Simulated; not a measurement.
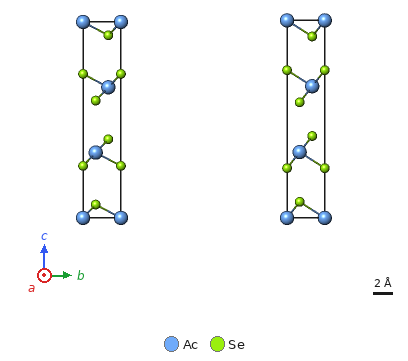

Two geometries of a crystal of AcSe₂ (built on the CdCl2 type) (coarse preliminary run), drawn at one scale. One is the start of a relaxation, the other its converged end. The picture is a ball-and-stick view of the conventional cell (3 times the calculation's cell), seen along the a axis. Lengths and directions refer to the drawn axes.

Method: DFT PBE, scalar-relativistic, plane waves, PAW. (plane-wave cutoff 600 eV; k-point mesh 6 × 6 × 6; occupations gaussian; smearing width 0.05 eV; no spin polarisation; cell relaxed at fixed volume; force threshold 0.04 eV/Å; at most 40 steps)

Which one is relaxed?

The left one is the relaxed one. After 2 accepted moves (3 points after the start) the energy has fallen by 0.259 eV per cell of the calculation. Largest force component: 0.89 eV/Å at the start, 0.027 eV/Å at the end. The pressure goes from −3.60 to −0.31 GPa. At 1 point the geometry stayed and the basis and grid were re-selected for the new cell (energy shift of less than 0.05 meV per cell of the calculation at most each time). The largest moves relative to the cell, 0.28 Å, are those of Se atoms. Ac stays in place. The drawn cell changes at constant volume: a = b 4.741 → 4.759 Å (+0.4 %), c 21.499 → 21.330 Å (−0.8 %). Among the contacts that change: Ac–Se 3.248 → 3.108 Å. Among the angles between lasting bonds that change: Se–Ac–Se 93.7° → 99.9°, Se–Ac–Se 86.3° → 80.1°, Ac–Se–Ac 93.7° → 99.9°. The space group stays R-3m (No. 166).

Timing: the PBE fixed-volume relaxation behind this (3 atoms in its input) took 65 s of wall time on 2 threads (processor not recorded). The program was a development build.
